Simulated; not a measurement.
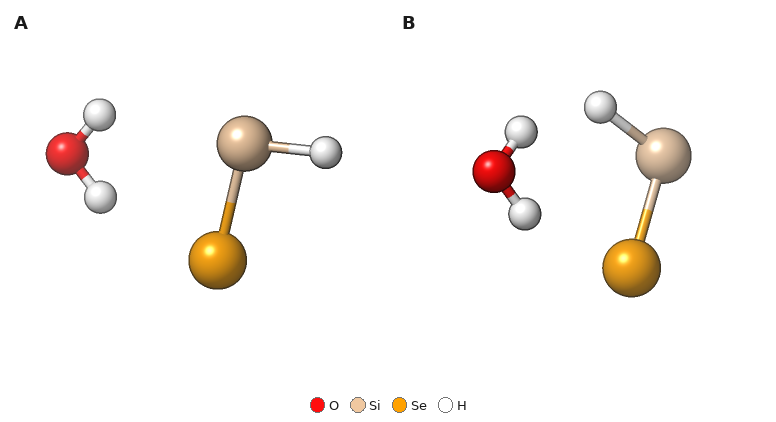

2 stationary structures of one formula. Charge −1, singlet. Geometries: PBE-D4/def2-SVPD. Electronic energies: PBE-D4/def2-SVPD, without zero-point energy. No frequency run is at hand to confirm each as a minimum.

Which is lowest in energy, and by how much?

B is lowest (Cs); A lies 1.6 kJ/mol above it (Cs).

Cost: of two timed runs behind this (inputs of 6 atoms), the shorter took 42 s of wall time and the longer 54 s, on 2 threads of Intel Xeon Platinum 8488C. The hosts were shared with other jobs. The program was a development build.
